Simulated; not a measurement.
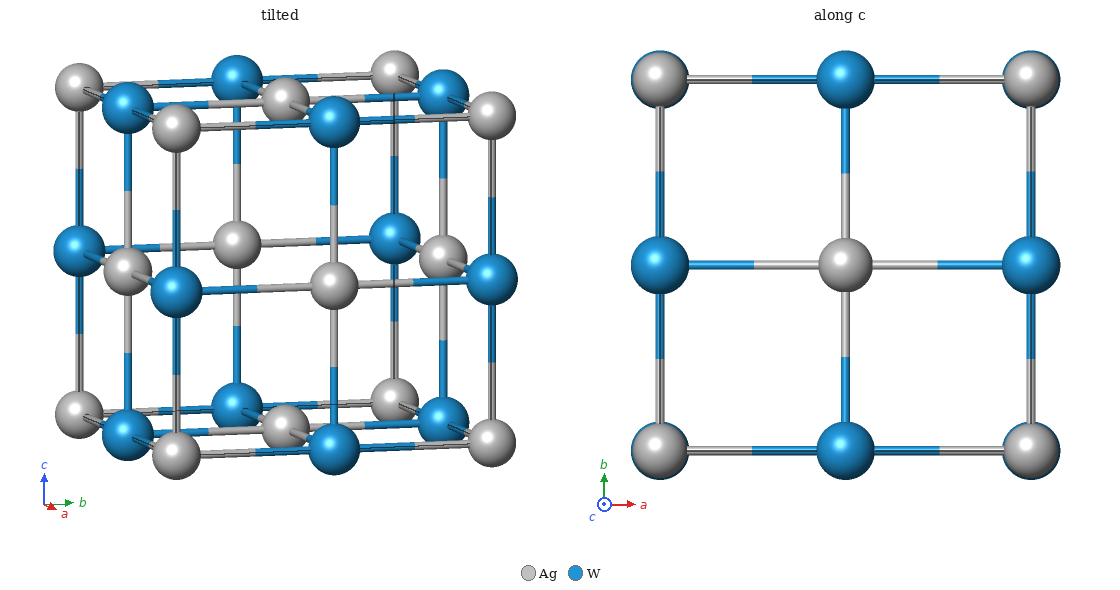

The figure gives a ball-and-stick picture of the atoms, viewed slightly off an axis and along the c axis. The wireframe shows the conventional unit cell. Cell: a = 5.31 Å, b = 5.31 Å, c = 5.31 Å, α = 90.00°, β = 90.00°, γ = 90.00°.

The model was built from a random cell made by a generator, so it need not be a real form of the compound. Earlier steps of the study, as a rule a relaxation of our own, may have changed the cell and positions, so they can lie some per cent off the listed ones. It was run through an electronic-structure code as a DFT input.

In words:

Its composition is Ag$_{4}$W$_{3}$. Space group: Pm-3m (No. 221). Lattice: primitive cubic. Counting shared atoms by their share gives 4 Ag, 3 W, or 7 atoms. W is surrounded by six Ag in an octahedral arrangement at about 2.7 Å. Ag takes two kinds of site: 3c with four W in a square planar arrangement at about 2.7 Å; 1a with six W in an octahedral arrangement at about 2.7 Å. The bonds build a three-dimensional framework.

Level of theory and settings: unnamed code, DFT PBE, scalar-relativistic, plane waves, PAW, a 420 eV plane-wave basis, 8×8×8 k-mesh, Gaussian smearing of 0.1 eV, no spin polarisation.

What does the calculation say: metal or gapped?

A metal: bands cross the Fermi level.

Predict the Bader charges.

Ag -0.90 to -0.45 e; W +0.75 e.

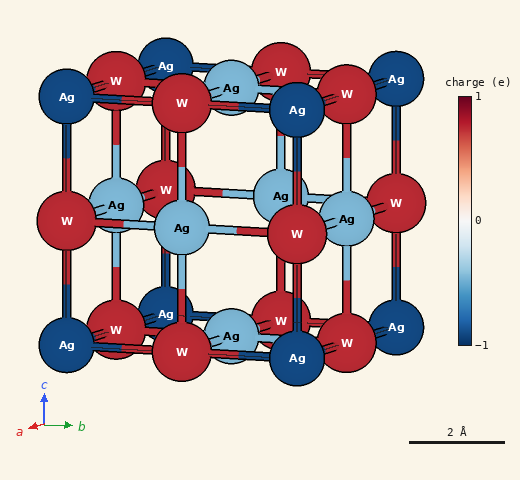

The atoms coloured by those charges. The run's cell of 7 atoms is drawn.

Is the structure relaxed at this level of theory?

Yes. All forces vanish to within 0.01 eV/Å. The pressure is 0.0 GPa, close to zero.

Run time: the PBE single point behind this (7 atoms in its input) took 85 s (wall time) on one thread of AMD EPYC 9R14 (Zen 4), with a peak memory of 0.86 GiB. Launch command: `dft run input.yaml --threads 1 --pin off --max-ram 2560MiB --backend cpu --events-out ev --progress --plain --runs-dir out`. The host was shared with other jobs. The program was a development build.
